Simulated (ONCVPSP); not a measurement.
## Run report: Tl, pseudopotential generation

- system: thallium (Tl, Z = 81), core [Xe] 4f14 5d10, reference valence 6s2 6p1, valence charge 3.
- method: ONCV potential, LDA (Perdew-Wang 92), scalar-relativistic, made with ONCVPSP 4.0.1

## The input
```
# ATOM AND REFERENCE CONFIGURATION
# atsym  z   nc   nv     iexc    psfile
  Tl 81.00   13    2  -001012      upf
#
#   n    l    f
    1    0    2.00
    2    0    2.00
    2    1    6.00
    3    0    2.00
    3    1    6.00
    3    2   10.00
    4    0    2.00
    4    1    6.00
    4    2   10.00
    4    3   14.00
    5    0    2.00
    5    1    6.00
    5    2   10.00
    6    0    2.00
    6    1    1.00
#
# PSEUDOPOTENTIAL AND OPTIMIZATION
# lmax
    1
#
#   l,   rc,      ep,       ncon, nbas, qcut
    0    2.05    0.00    5    9    2.80
    1    1.76    0.00    4    8    3.50
#
# LOCAL POTENTIAL
# lloc, lpopt,  rc(5),   dvloc0
    4    5    1.76    6.00
#
# VANDERBILT-KLEINMAN-BYLANDER PROJECTORs
# l, nproj, debl
    0    1    0.70
    1    2    3.30
#
# MODEL CORE CHARGE
# icmod, fcfact, rcfact
    3    5.25    1.70
#
# LOG DERIVATIVE ANALYSIS
# epsh1, epsh2, depsh
   -2.00    5.00    0.02
#
# OUTPUT GRID
# rlmax, drl
    6.00    0.01
#
# TEST CONFIGURATIONS
# ncnf
    4
# nvcnf
#   n    l    f
    2
    6    0    2.00
    6    1    0.00
#
    2
    6    0    1.00
    6    1    0.00
#
    2
    6    0    2.00
    6    1    0.50
#
    2
    6    0    1.00
    6    1    2.00
#
```

Hardware: 1 CPU thread, shared host.

Command:
```bash
oncvpsp.x < Tl.dat > Tl.out
```

## Log (extracts)
```
ONCVPSP  (Optimized Norm-Conservinng Vanderbilt PSeudopotential)
scalar-relativistic version 4.0.1

#   n    l    f        energy (Ha)
    1    0    2.00    -3.1446741E+03
    2    0    2.00    -5.5994934E+02
    2    1    6.00    -4.8171799E+02
    3    0    2.00    -1.3364188E+02
    3    1    6.00    -1.1113319E+02
    3    2   10.00    -8.7795729E+01
    4    0    2.00    -2.9800390E+01
    4    1    6.00    -2.2421504E+01
    4    2   10.00    -1.3777175E+01
    4    3   14.00    -4.2042970E+00
    5    0    2.00    -4.8252277E+00
    5    1    6.00    -2.8025328E+00
    5    2   10.00    -5.7415687E-01
    6    0    2.00    -3.6123179E-01
    6    1    1.00    -9.4660486E-02

Reference configufation results
  iterations    24
  all-electron total energy (Ha)   -2.02349716D+04

Begin loop to  construct optimized pseudo wave functions
and semi-local pseudopoentials for all angular momenta

Calculating optimized projector #   1

 for l=   0

    Fraction of norm inside rc  0.350807
    Optimizing pswf for qcut=   2.81 a_B^-1,  ecut=   3.94 Ha
    Residual kinetic energy error=  8.79D-03 Ha

    Energy error per electron        Cutoff
         Ha          eV             Ha
         0.01000     0.27211        3.83
         0.00100     0.02721       11.21
         0.00010     0.00272       36.69
         0.00001     0.00027       46.01

   Wellstate for l =  1  n =  8
     eigenvalue =   3.2053
     asymptotic potential =   3.7053
     half-point radius =  3.6082

Calculating optimized projector #   1

 for l=   1

    Fraction of norm inside rc  0.046270
    Optimizing pswf for qcut=   3.49 a_B^-1,  ecut=   6.10 Ha

optimize: ERROR ps0norm > uunorm, code will stop
```

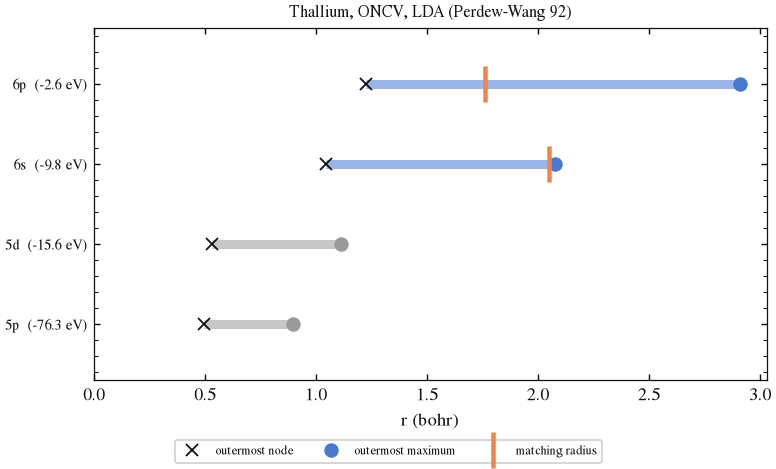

Fig. 1: Outer shells of the all-electron reference atom: each bar runs from the outermost node (or the nucleus) to the outermost maximum of u(r); the tick is the radius chosen for the pseudo-wave. Shells without a tick have no pseudo-wave of their own. Levels, nodes and maxima are from ld1.x, scalar-relativistic.

- Radii against the shells: 6s: 2.05 bohr, between node and maximum; 6p: 1.76 bohr, between node and maximum.

## Outcome

```
 quantity                value
  outcome  ended with an error
wall time               0.94 s
```

## Diagnosis

The generator stopped with the message “optimize: ERROR ps0norm > uunorm, code will stop”. In words: the continuity conditions at rc already need more norm inside rc than the all-electron wave has, so norm conservation cannot be met. It was at work on the p channel when it stopped.
